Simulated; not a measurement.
The No³⁺ ion; electrons: [Rn] 5f13 (high spin). Theory: scalar-relativistic Kohn-Sham, LDA (Slater exchange, VWN5 correlation), spin-polarised, spherical densities, finite nucleus (computed with the in-house radial solver).

Wanted: the radial spin density.

The curve integrates to 1 unpaired electron, held by 5f (+1). Its largest value, 1.21 electrons/bohr, lies near r = 0.79 bohr. Regions of the opposite sign are negligible.

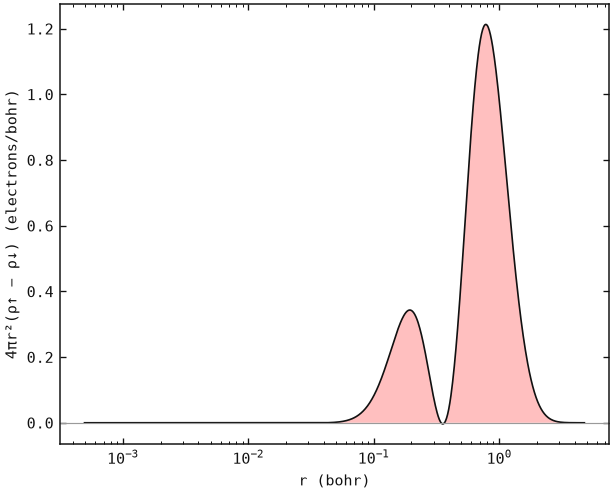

Time and hardware: the run behind this took 0.32 s of wall time on one thread of Arm Neoverse V2. The host was shared with other jobs, which can slow a run.
